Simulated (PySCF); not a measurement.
# Atomic calculation for Mo⁷⁺

System: Mo⁷⁺, configuration 1s2 2s2 2p6 3s2 3p6 3d10 4s2 4p5, multiplicity 2.
Method: unrestricted PBE0, even-tempered 22s15p10d5f5g, spin-free X2C-1e, Gaussian nucleus (PySCF).

**Key numbers**

```tsv
quantity	value
outcome	converged
total energy	−4035.5193 hartree
⟨S²⟩	0.751
⟨L²⟩	2.01
SCF iterations	6
hardware	2 threads of Arm Neoverse V2, 23 GiB of memory available, shared host
wall time	7.1 s (CPU time 14 s)
```

**The input**
```python
from pyscf import gto, scf, dft, mp, cc
mol = gto.M(atom="Mo 0 0 0", charge=7, spin=1, symmetry="D2h",
            basis=gto.etbs([(0, 22, 0.14, 2.5), (1, 15, 0.18, 2.5), (2, 10, 0.33, 2.5), (3, 5, 2.7, 2.7), (4, 5, 4, 2.7)]),
            nucmod="G")
mf = dft.UKS(mol, xc="PBE0").sfx2c1e()
mf.irrep_nelec = {'Ag': (6, 6), 'B1g': (1, 1), 'B2g': (1, 1), 'B3g': (1, 1), 'B1u': (3, 3), 'B2u': (3, 3), 'B3u': (3, 2)}
mf.kernel()
```

The script is an equivalent of what the driver set up; the driver started from orbitals of its own, so the log can be shorter than this script's would be, and it computed the properties (radii, ⟨L²⟩, response) afterwards. It held the occupations shell by shell, which the script's counts by irreducible representation don't always enforce.

The run was one of a batch that the task file lists, launched with:
```bash
OMP_NUM_THREADS=2 python <driver script> TASK.json OUT
```

**Output (extracts)**
```
damping factor = 0
level_shift factor = 0
DIIS = <class 'pyscf.scf.diis.CDIIS'>
diis_start_cycle = 1
diis_space = 10
diis_damp = 0
SCF conv_tol = 1e-09
SCF conv_tol_grad = None
number electrons alpha = 18  beta = 17
XC functionals = PBE0
    C. Adamo and V. Barone.,  J. Chem. Phys. 110, 6158 (1999)
    M. Ernzerhof and G. E. Scuseria.,  J. Chem. Phys. 110, 5029 (1999)
cycle= 1 E= -4035.51918329486  delta_E= -0.016  |g|= 0.0323  |ddm|= 0.103
cycle= 2 E= -4035.51925452602  delta_E= -7.12e-05  |g|= 0.00959  |ddm|= 0.00929
cycle= 3 E= -4035.51925813118  delta_E= -3.61e-06  |g|= 0.00296  |ddm|= 0.00185
cycle= 4 E= -4035.51925846688  delta_E= -3.36e-07  |g|= 0.000182  |ddm|= 0.000507
cycle= 5 E= -4035.51925847161  delta_E= -4.73e-09  |g|= 7.31e-06  |ddm|= 7.29e-05
cycle= 6 E= -4035.51925847162  delta_E= -2.27e-12  |g|= 3.87e-07  |ddm|= 3.32e-06
converged SCF energy = -4035.51925847162  <S^2> = 0.75141883  2S+1 = 2.0014183
```

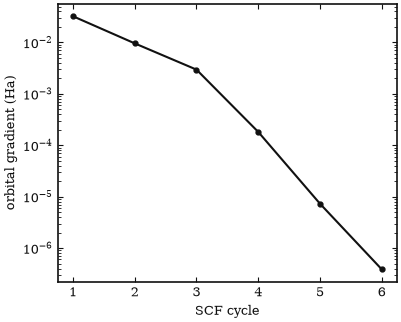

Convergence: orbital gradient against the SCF cycle. The residual falls at every step. It goes from 0.032 to 3.9×10⁻⁷ in 6 steps.

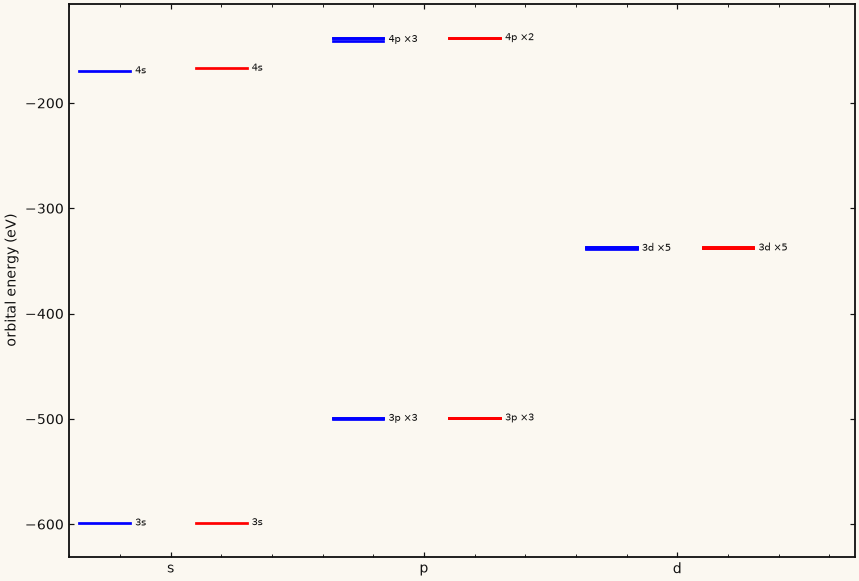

Orbital energies of the mean field, from the top down to −598.7 eV, by angular momentum, α spin at the left of each column and β at the right; ×n counts the orbitals under one label. The highest filled orbital is 4p β at −137.8 eV, the lowest empty one p β at −132.9 eV.
